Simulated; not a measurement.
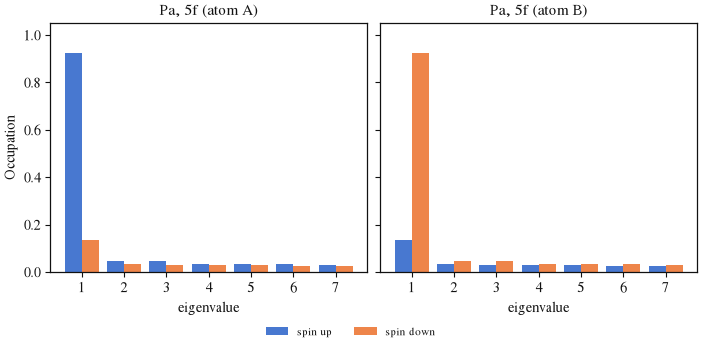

Eigenvalues of the local occupation matrix of the f shell, one panel for each unlike atom (Löwdin-orthogonalised atomic projectors).

The input:

```
crystal:
  lattice:
    - [0.0, 3.1591833852, 3.1591833852]
    - [6.3183667704, 3.1591833852, 3.1591833852]
    - [6.3183667704, 6.3183667704, 0.0]
  atoms:
    - { symbol: Pa, position: [0.0, 0.0, 0.0], spin: 2.0 }
    - { symbol: S, position: [0.25, 0.25, 0.0] }
    - { symbol: Pa, position: [0.0, 0.0, 0.5], spin: -2.0 }
    - { symbol: S, position: [0.25, 0.25, 0.5] }
basis:
  ecutwfc: 420
  ecutrho_ratio: 4
kpoints:
  mp_grid: { grid: [4, 4, 4] }
hamiltonian:
  xc: pbe
  hubbard: { sites: [{ species: Pa, l: f, u_eff: 3.0 }] }
scf:
  occupations: { method: gaussian, width: 0.05 }
output:
  forces: true
  stress: true
  eigenvalues: true
  populations: true
  hubbard: { sites: [{ species: Pa, l: f }] }
magnetization:
  spin_polarized: true
```

Run as:
```bash
dft run input.yaml --threads 2 --pin off --max-ram 3072MiB --backend cpu --events-out ev --progress --plain --runs-dir out
```

Question: How many states of the shell are filled, counting eigenvalues over 0.6?

Answer: Counting eigenvalues over 0.6 as filled, Pa (atom A) has 1 filled f state (f¹), 1 up and 0 down; the eigenvalues sum to 1.5; Pa (atom B) has 1 filled f state (f¹), 0 up and 1 down; the eigenvalues sum to 1.5. The small eigenvalues come from mixing with neighbours' orbitals.

The structure was built from a prototype or by substitution, so it need not be a known phase. The k mesh is coarse for this system. Spin-orbit coupling is left out, which matters for Pa. Open shells can settle in several states, and this one need not be the lowest.

Cost: the PBE+U single point behind this (4 atoms in its input) took 15 s on 2 threads of Arm Neoverse V1, with a peak memory of 0.51 GiB. The host was shared, and the program was a development build.
